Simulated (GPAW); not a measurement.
# LiCl and LiBr: how the bands change down the column

LiCl and LiBr in single layers of one structure, both from an LDA calculation by GPAW. They differ in one element alone, Cl and Br, which stand in one column of the periodic table. Each panel has its zero at its own valence-band top.

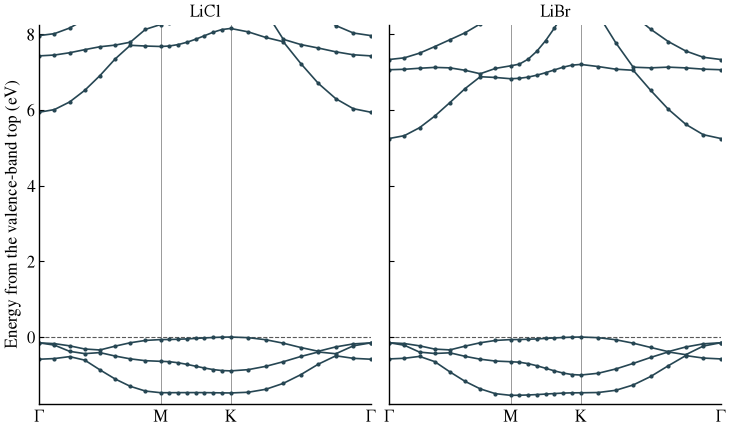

| compound | a (Å) | gap on the path (eV) | kind | valence top | conduction bottom |
| --- | --- | --- | --- | --- | --- |
| LiCl | 3.89 | 5.94 | indirect | K | Γ |
| LiBr | 4.16 | 5.25 | indirect | K | Γ |

From LiCl to LiBr the gap falls, from 5.94 to 5.25 eV. Both gaps are indirect on this path. Spin–orbit coupling is left out, which matters most for the heaviest of them.

Wall times in the study that this comes from, which may hold more runs than are used here (GPAW, LDA, 2 atoms, cutoff 600 eV), all on 4 MPI ranks of Arm Neoverse V1, shared host:

| run | formula | k-mesh | wall time |
| --- | --- | --- | --- |
| SCF | LiCl | 9×9×1 | 6.1 s |
| bands | LiCl | – | 9.6 s |
| SCF | LiBr | 9×9×1 | 5.7 s |
| bands | LiBr | – | 8.3 s |

Each time is that of one step. Some steps read the files of earlier runs, which need not all be listed here.
